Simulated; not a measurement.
# Two runs on C₃H₆OSi

System: C₃H₆OSi, SMILES OC#CC[SiH3].
Method of run 1: RKS PBE0-D4/def2-TZVPP.

The geometry comes from this level: PBE0-D4/def2-TZVP. Text and figures count atoms from 1; the logs count them from 0 in places.

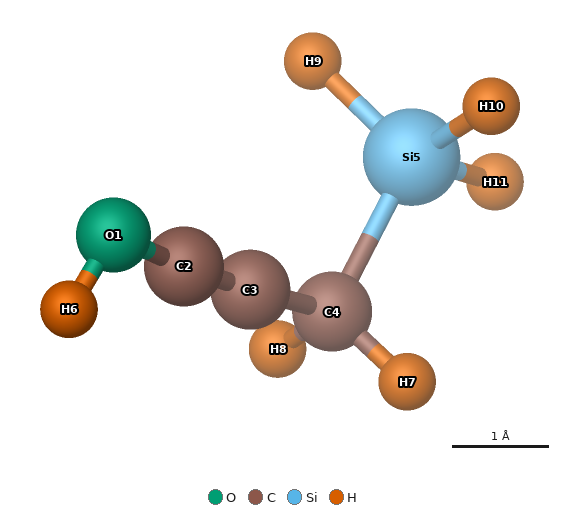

Fig. 1: The structure as given in the input (ball-and-stick view, seen at a tilt; atoms are numbered from 1 in the order of the input).

## Input, run 1
```yaml
crystal:
  periodic: [false, false, false]
  atoms:
    - {symbol: O, position_ang: [0.645175, 1.787050, 2.591107]}
    - {symbol: C, position_ang: [0.152772, 0.949559, 1.716983]}
    - {symbol: C, position_ang: [-0.254685, 0.197915, 0.874243]}
    - {symbol: C, position_ang: [-0.698667, -0.687343, -0.183320]}
    - {symbol: Si, position_ang: [0.405312, -0.497560, -1.705047]}
    - {symbol: H, position_ang: [0.131249, 1.753545, 3.405992]}
    - {symbol: H, position_ang: [-0.669945, -1.735062, 0.134985]}
    - {symbol: H, position_ang: [-1.731349, -0.470801, -0.477494]}
    - {symbol: H, position_ang: [0.347243, 0.900979, -2.200111]}
    - {symbol: H, position_ang: [1.807361, -0.841630, -1.358238]}
    - {symbol: H, position_ang: [-0.069066, -1.413751, -2.778599]}
basis:
  gaussian: {orbitals: def2-TZVPP}
hamiltonian: {xc: pbe0, dispersion: d4}
output: {orbitals: {seedname: orbitals}}
```

Hardware: 4 CPU threads, shared host.

## Output (run 1)
```
Functional definition: PBE0
  parameter a = 0.25
  parameter kappa = 0.804
  parameter beta = 0.06672455060314922
  exchange = (1 - a)*pbe_x(kappa = kappa, mu = beta*pi^2/3) + a*exact_x
  correlation = pbe_c(beta = beta)
1336 factors; their error is unknown
mean field evaluation 1: about -13116.4612 eV, gradient 5.8e1 eV
mean field evaluation 2: about -13112.8404 eV, gradient 6.7e1 eV
mean field evaluation 4: about -13123.8002 eV, gradient 5.3e0 eV
mean field evaluation 8: about -13123.8828 eV, gradient 4.4e-1 eV
mean field evaluation 16: about -13123.8830 eV, gradient 3.0e-5 eV
mean field -13123.88299508 eV, -482.2938043816 hartree, gradient 3.0e-5 eV, S^2 0.000000; 0 other end points of the search recorded, 0 dependent functions left out
reference -13123.88302918 eV, -482.2938056350 hartree; 23, 23 occupied and 227, 227 virtual orbitals, 1336 factors
Total energy: -13124.05699148 eV, -482.3001986315 hartree
```

The input of run 2 differs as follows (lines with − go, lines with + come):
```diff
-  gaussian: {orbitals: def2-TZVPP}
+  gaussian: {orbitals: def2-SVP}
```

Predict how the results change.

The total energy of run 2 is 200.9 kcal/mol higher, which measures the change of settings and not a stability. The HOMO goes from −6.87 to −6.76 eV. The LUMO goes from 0.47 to 1.14 eV. The basis functions go from 250 to 104.

## Output (run 2)
```
Functional definition: PBE0
  parameter a = 0.25
  parameter kappa = 0.804
  parameter beta = 0.06672455060314922
  exchange = (1 - a)*pbe_x(kappa = kappa, mu = beta*pi^2/3) + a*exact_x
  correlation = pbe_c(beta = beta)
1161 factors; their error is unknown
mean field evaluation 1: about -13109.7929 eV, gradient 4.7e1 eV
mean field evaluation 2: about -13107.9799 eV, gradient 5.4e1 eV
mean field evaluation 4: about -13115.0910 eV, gradient 3.1e0 eV
mean field evaluation 8: about -13115.1120 eV, gradient 4.8e-2 eV
mean field evaluation 16: about -13115.1701 eV, gradient 5.0e-5 eV
mean field -13115.17009126 eV, -481.9736110722 hartree, gradient 5.0e-5 eV, S^2 0.000000; 0 other end points of the search recorded, 0 dependent functions left out
reference -13115.17011833 eV, -481.9736120670 hartree; 23, 23 occupied and 81, 81 virtual orbitals, 1161 factors
Total energy: -13115.34408063 eV, -481.9800050635 hartree
```

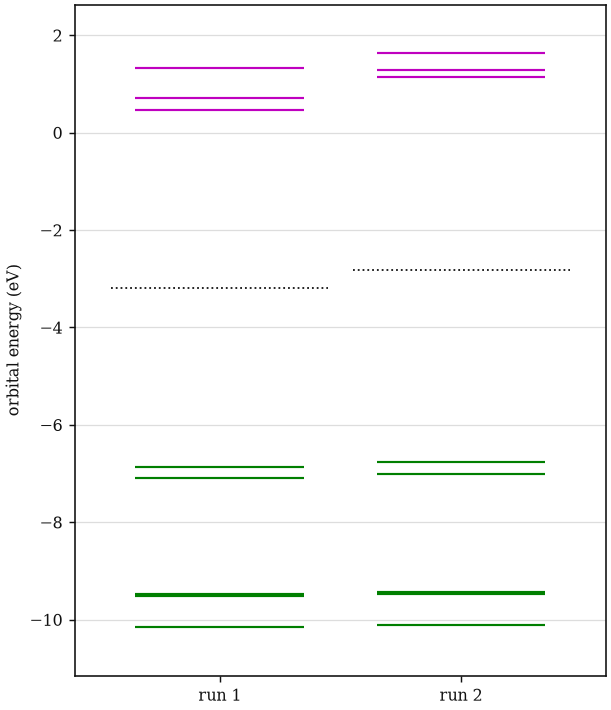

Fig. 2: The five highest filled and three lowest empty orbital energies of the two runs; the dotted lines part filled from empty levels. The HOMO–LUMO gap is 7.34 eV in run 1 and 7.90 eV in run 2.

## The two runs side by side

| quantity | run 1 | run 2 |
| --- | --- | --- |
| outcome | converged | converged |
| total energy (hartree) | −482.300199 | −481.980005 |
| HOMO (eV) | −6.87 | −6.76 |
| LUMO (eV) | 0.47 | 1.14 |
| basis functions | 250 | 104 |
| wall time (shared host) | 2.2 s | 0.8 s |
